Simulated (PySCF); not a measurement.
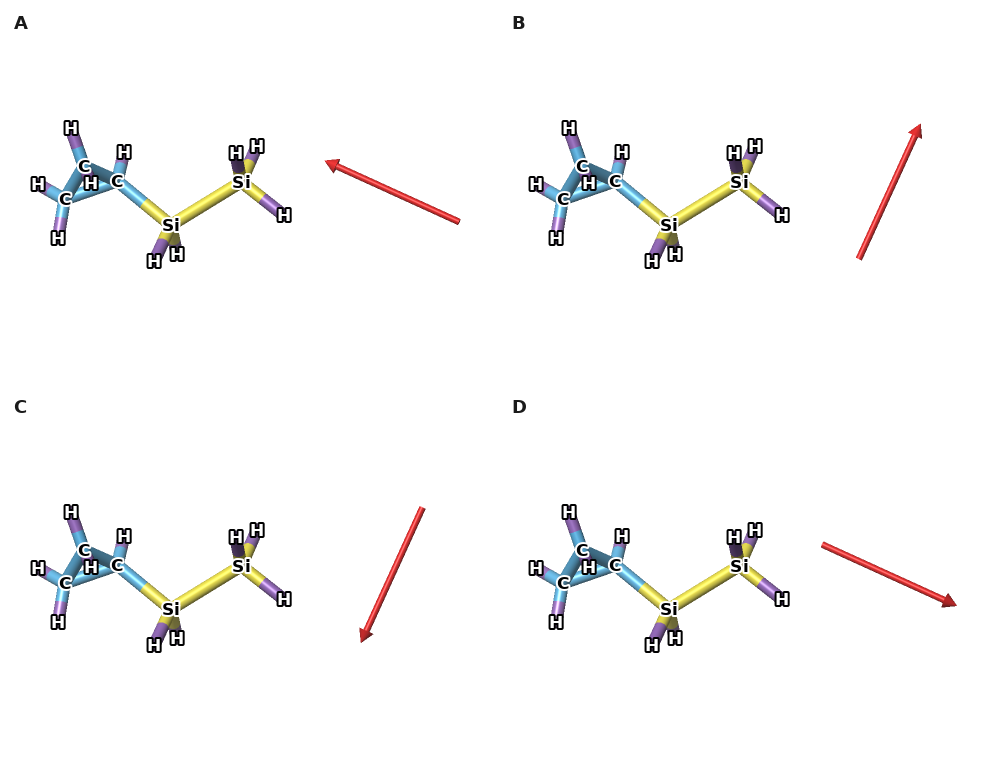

The same molecule four times, each with an arrow. The geometry was computed by an optimisation with GFN2-xTB. No frequency run is at hand to confirm it as a minimum. Properties computed with PBE0/pcSseg-1, gas phase (PySCF 2.14.0).

Which arrow points along the dipole moment, from the negative to the positive end?

A. The dipole moment is 0.84 D.

The geometry is semi-empirical. Around Si such bond lengths and angles can be off by a tenth of an ångström or more and by several degrees, and values that hang on the shape move with them.

The PBE0/pcSseg-1 NMR shielding run behind this (15 atoms in its input) needed 14 s of wall time on one thread (processor not recorded).
